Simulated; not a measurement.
# 1T-CaI₂ bilayer: electron bands

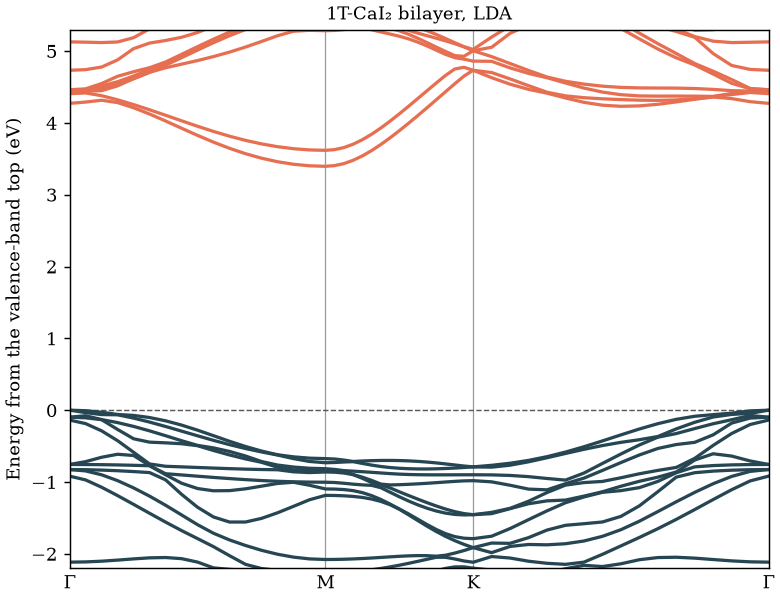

1T-CaI₂ bilayer, with a = 4.350 Å in the plane. The plot shows bands calculated with the LDA functional (a plane-wave cutoff of 420 eV and 12 × 12 × 1 k-points). Zero is the top of the valence band.

Along this path the valence-band top lies at Γ and the conduction-band bottom at M. That makes an indirect gap of 3.40 eV. Vertical transitions start at 4.07 eV, at M. Gaps from LDA tend to fall short of measured ones, often by a third or more. Spin–orbit coupling is left out.

Measured cost: 44 s on 4 threads of Arm Neoverse V1, shared host (SCF, bands and DOS, LDA, CaI2, 6 atoms, k-mesh 12×12×1, cutoff 420 eV).
